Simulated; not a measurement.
SbPb₃N: single-point calculation

- system: SbPb₃N (5 atoms in the cell)
- method: DFT PBE+D3(BJ), scalar-relativistic, plane waves, PAW, no spin polarisation

Figures and captions count atoms from 1; the log counts them from 0 in places.

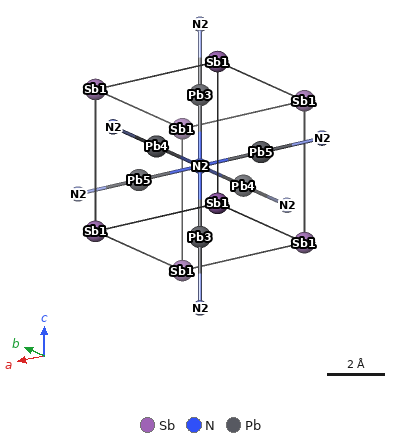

*The structure as given in the input (ball-and-stick view of the cell of the calculation, seen at an oblique angle; neighbours outside the cell are drawn fainter; atoms are numbered from 1 in the order of the input).*

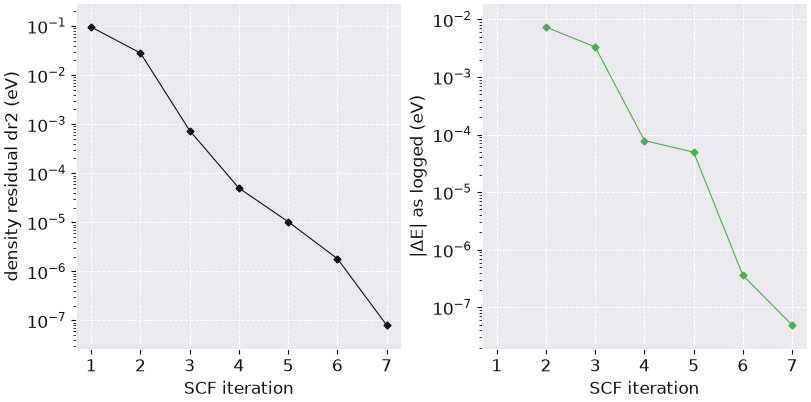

*Convergence of the self-consistent field: density residual dr2 and size of the energy change against the SCF iteration.*

The residual falls at every step.

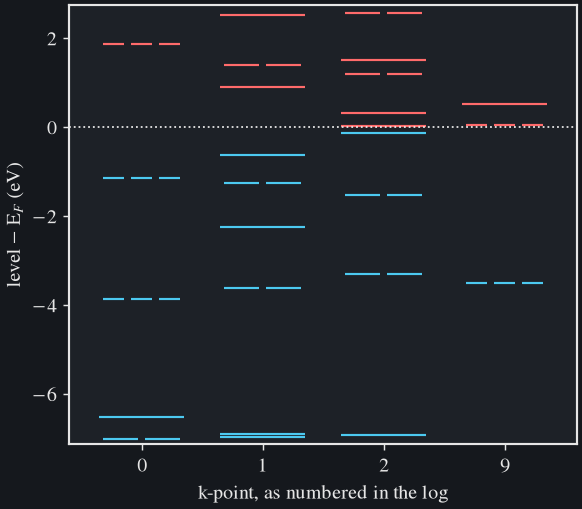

*Kohn–Sham levels near the Fermi level (dotted) at the few k-points that the log prints; levels within 0.02 eV of each other stand side by side.*

The system is metallic on the full mesh.

These pictures come from the run below.

## Input file
```yaml
crystal:
  lattice:
    - [5.3041798433, 0.0, 0.0]
    - [0.0, 5.3041798433, 0.0]
    - [0.0, 0.0, 5.3041798433]
  atoms:
    - { symbol: Sb, position: [0.0, 0.0, 0.0] }
    - { symbol: "N", position: [0.5, 0.5, 0.5] }
    - { symbol: Pb, position: [0.5, 0.5, 0.0] }
    - { symbol: Pb, position: [0.5, 0.0, 0.5] }
    - { symbol: Pb, position: [0.0, 0.5, 0.5] }
basis:
  ecutwfc: 420
kpoints:
  mp_grid: { grid: [4, 4, 4] }
hamiltonian:
  xc: pbe
  dispersion: d3bj
scf:
  occupations: { method: gaussian, width: 0.05 }
output:
  forces: true
  stress: true
  eigenvalues: true
```

Launch command:
```bash
dft run input.yaml --threads 2 --pin off --max-ram 5120MiB --backend cpu --events-out ev --progress --plain --runs-dir out
```

## What the program printed
```
Engine: dft, x86_64-unknown-linux-gnu
Pseudopotentials: kind: paw
Pseudopotential: Sb, paw, valence charge 15, recommended cutoff 420 eV (normal), Sb.paw
Pseudopotential: N, paw, valence charge 5, recommended cutoff 420 eV (normal), N.paw
Pseudopotential: Pb, paw, valence charge 14, recommended cutoff 420 eV (normal), Pb.paw
Functional definition: PBE
  parameter kappa = 0.804
  parameter beta = 0.06672455060314922
  exchange = pbe_x(kappa = kappa, mu = beta*pi^2/3)
  correlation = pbe_c(beta = beta)
Crystal: 5 atoms, lattice volume = 149.230 Å³
Basis set: ecut = 420 eV, 2945 PW (Γ), exchange–correlation on 72×72×72 points (8 copies of the dense FFT grid, shifted against one another)
Bands: 38, of which v1, the nominal top of the filled ones, is band 31 counted from 1 (30 counted from 0)
Symmetry: 48 space group operations
Space group: Pm-3m (ITA 221), of the structure as read, at distance tolerance 5.3e-5 Å
k-points: 10 of 64
Non-local potential: Sb, projectors of the file, l = 0: 2, l = 1: 2, l = 2: 2, l = 3: 2
Non-local potential: N, projectors of the file, l = 0: 2, l = 1: 2, l = 2: 1
Non-local potential: Pb, projectors of the file, l = 0: 2, l = 1: 2, l = 2: 2, l = 3: 2
PAW form: soft (Blöchl's): semilocal exchange-correlation on the pseudo side does not see the compensation charge
PAW one-centre angular grid: Sb, 590 points (default); XC on 64 Gauss nodes
PAW one-centre angular grid: N, 110 points (default); XC on 64 Gauss nodes
PAW one-centre angular grid: Pb, 590 points (default); XC on 64 Gauss nodes
Initial density: superposition of atomic densities (neutral atoms: chi_scale 0, normalization atom), corrected by the library's trained network
Initial wavefunctions: pseudopotential atomic-orbital guess
Functional: x = pbe(κ = 0.804, μ = 0.2195149727645171), c = pbe(β = 0.06672455060314922)
SCF iter   1: F=—  HF=-42586.906930 eV  |F-HF|=—  |Δ(HF+E_count)|=         —  Δρ=5.80e-3  dr2=9.53e-2  ethr=1.77e-3  ⟨swp⟩=8.7  Hψ=1828  notcnv=0
preconditioner: auto → Kerker (q_TF=auto, 2.357 Å⁻¹)  [metal: Δε(μ)=0.015 eV  Ē_g=14.172 eV  σ=0.050 eV  W_gap=0.17  n_scr=26 (ndim 8)  ℏωp=21.9 eV  f_vac=0.000  D(μ)=10.24/eV (n_scr^D=92)]
SCF iter   2: F=—  HF=-42586.899591 eV  |F-HF|=—  |Δ(HF+E_count)|=   7.34e-3  Δρ=3.12e-3  dr2=2.82e-2  ethr=1.54e-4  ⟨swp⟩=1.1  Hψ=461  notcnv=0  defer=1
SCF iter   3: F=—  HF=-42586.896282 eV  |F-HF|=—  |Δ(HF+E_count)|=   3.31e-3  Δρ=4.47e-4  dr2=7.40e-4  ethr=4.54e-5  ⟨swp⟩=1.9  Hψ=393  notcnv=0  defer=1
SCF iter   4: F=—  HF=-42586.896203 eV  |F-HF|=—  |Δ(HF+E_count)|=   7.87e-5  Δρ=1.74e-4  dr2=4.99e-5  ethr=1.19e-6  ⟨swp⟩=2.0  Hψ=662  notcnv=0  defer=1
SCF iter   5: F=—  HF=-42586.896154 eV  |F-HF|=—  |Δ(HF+E_count)|=   4.94e-5  Δρ=7.08e-5  dr2=1.03e-5  ethr=8.04e-8  ⟨swp⟩=2.0  Hψ=427  notcnv=0  defer=1
SCF iter   6: F=—  HF=-42586.896154 eV  |F-HF|=—  |Δ(HF+E_count)|=   3.58e-7  Δρ=2.71e-5  dr2=1.82e-6  ethr=1.67e-8  ⟨swp⟩=2.6  Hψ=595  notcnv=0  defer=1
SCF iter   7: F=-42586.896154 eV  HF=-42586.896154 eV  |F-HF|=1.01e-8  |Δ(HF+E_count)|=   4.93e-8  Δρ=5.63e-6  dr2=8.07e-8  ethr=1.61e-10  ⟨swp⟩=8.8  Hψ=1829  notcnv=0
WARN: dispersion: an atom stands within reach of a switch of its C6 between two reference coordination numbers of its element: through that C6 alone, e_disp changes by 0.025 eV or more while the distances to its neighbours run over a stretch of 0.05 Å that contains this geometry (sites counted from 0 in the run's list of atoms or, in a supercell that it derives, in that cell's: here a list of 5) — site 2 (Pb): coordination number 3.735 (about 3.18 to 4.29 with every neighbour 0.05 Å farther or nearer), switch near 3.409 between the references 3.910 (weight 0.93) and 2.908 (weight 0.07), e_disp changing by some 0.04 eV; site 3 (Pb): coordination number 3.735 (about 3.18 to 4.29 with every neighbour 0.05 Å farther or nearer), switch near 3.409 between the references 3.910 (weight 0.93) and 2.908 (weight 0.07), e_disp changing by some 0.04 eV; site 4 (Pb): coordination number 3.735 (about 3.18 to 4.29 with every neighbour 0.05 Å farther or nearer), switch near 3.409 between the references 3.910 (weight 0.93) and 2.908 (weight 0.07), e_disp changing by some 0.04 eV; some 0.13 eV in sum. This is how the published method behaves, and the energy and the forces stay consistent. Where you compare this geometry's total energy with another's, compare their components.e_disp too, and, where the geometries are yours to choose, keep both on one side of the switch, which a site's coordination number tells: a relaxation that ends in reach of it can search the other side under relax.adjacent_minimum: search, except where no move that the cell, the constraints and the symmetry allow carries the atom there
SCF 1 converged in 7 iterations: F = -42586.896154 eV  dr2 = 8.07e-8
  greatest PAW one-centre occupation: 0.996 electrons in one spin orbital (limit 2), on the Sb atom at site 0 (counted from 0), in its partial waves of l = 2
SCF converged after 7 iterations
Free energy (F): -42586.896154 eV
Harris-Foulkes:  -42586.896154 eV  (|F-HF|=1.01e-8)
Internal energy: -42586.882130 eV  (E = F + TS)
E sigma→0 (E₀):  -42586.889142 eV
Entropy (-TS):   -0.014024 eV (-2.805 meV/atom)
Fermi energy:    8.395082 eV
--- Per-component energies (eV) ---
  E_band       = -385.364831
  E_kinetic    = 1186.398497
  E_local      = -5218.061127  (includes V_loc(G=0)·N_el)
  E_nonlocal   = 1457.358384
  E_hartree    = 2130.330764
  E_xc         = -856.138851
  E_vxc        = -563.228368  (∫ρ·V_xc dr)
  E_paw        = -35913.628980  (= ΣΔE_a)
  E_vpaw       = -1508.500922  (= ΣTr[D̂ρ^β])
  E_aug_tail   = 0.000230  (compensation charges beyond the density's cutoff)
  E_ewald      = -5371.531364
  E_disp       = -1.609683  (pairwise vdW)
  E_smearing   = -0.014024  (= −TS)
  E_closure    = -0.000000  (closes the sum)
  Σ components = -42586.896154   (vs F -42586.896154, Δ=0.00e0)
--- Forces (eV/Å), atoms counted from 1 ---
  atom   1  Sb    -0.00000000     0.00000000    -0.00000000
  atom   2  N      0.00000000    -0.00000000     0.00000000
  atom   3  Pb     0.00000000     0.00000000    -0.00000000
  atom   4  Pb    -0.00000000    -0.00000000     0.00000000
  atom   5  Pb     0.00000000     0.00000000     0.00000000
  max |Σ_I F_I| component: 8.02e-29 eV/Å
--- Stress (GPa, compression-positive) ---
       -4.761537       0.000000       0.000000
        0.000000      -4.761537       0.000000
        0.000000       0.000000      -4.761537
  P = ⅓ Tr σ = -4.7615 GPa (-47.615 kbar)
--- Band table (eV; the first three rows and the last of 10) ---
  k-point 0: bands = ["-20.2237", "-20.2237", "-20.2237", "-20.2223", "-20.2223", "-8.7517", "-8.6568", "-8.6568", "-8.6393", "-8.6393", "-8.6393", "-8.5822", "-8.5822", "-8.5822", "-8.5400", "-8.4178", "-8.4178", "-8.4122", "-8.4122", "-8.4122", "-4.6276", "-0.9228", "1.3779", "1.3779", "1.8736", "4.5331", "4.5331", "4.5331", "7.2464", "7.2464", "7.2464", "10.2558", "10.2558", "10.2558", "11.8858", "11.8858", "11.8858", "12.9420"]
  k-point 1: bands = ["-20.2237", "-20.2237", "-20.2237", "-20.2223", "-20.2222", "-8.7047", "-8.6550", "-8.6414", "-8.6312", "-8.6237", "-8.6237", "-8.5903", "-8.5710", "-8.5710", "-8.5539", "-8.4436", "-8.4436", "-8.4412", "-8.4174", "-8.4121", "-4.5588", "-0.9630", "0.7402", "1.4177", "1.4885", "4.7693", "4.7693", "6.1308", "7.1277", "7.1277", "7.7641", "9.2933", "9.7870", "9.7870", "10.9133", "11.3882", "11.3882", "13.2753"]
  k-point 2: bands = ["-20.2237", "-20.2237", "-20.2237", "-20.2223", "-20.2221", "-8.6545", "-8.6426", "-8.6173", "-8.6153", "-8.6129", "-8.6129", "-8.6062", "-8.5764", "-8.5181", "-8.5181", "-8.5120", "-8.5120", "-8.4781", "-8.4170", "-8.4121", "-4.4809", "-1.0957", "0.5340", "1.0383", "1.4590", "5.0887", "5.0887", "6.8535", "6.8535", "8.2630", "8.4108", "8.7027", "9.5704", "9.5704", "9.8991", "10.9620", "10.9620", "11.1793"]
  k-point 9: bands = ["-20.2238", "-20.2238", "-20.2238", "-20.2219", "-20.2219", "-8.6661", "-8.6411", "-8.6411", "-8.6411", "-8.5830", "-8.5830", "-8.5741", "-8.5741", "-8.5741", "-8.4598", "-8.4598", "-8.4598", "-8.4517", "-8.4517", "-8.4517", "-4.3652", "0.0944", "0.1275", "0.1275", "0.1275", "4.8767", "4.8767", "4.8767", "8.4452", "8.4452", "8.4452", "8.9013", "11.5322", "11.5322", "11.5322", "12.7748", "12.7748", "12.9146"]
```

## Summary

```csv
quantity,value
outcome,converged
space group (tolerance 0.01 Å),Pm-3m (221)
electrons treated,62
free energy,−42586.8962 eV
Fermi energy,8.395 eV
gap on the k-point mesh,none (metallic)
pressure,−4.76 GPa
largest force (length of the vector),under 0.001 eV/Å
hardware,"2 threads of Intel Xeon (Granite Rapids), 128 GiB of memory available, shared host"
wall time,1.3 s (CPU time 2.4 s)
peak memory,0.47 GiB
```

## Remarks

Spin–orbit coupling is left out, which matters for Pb.
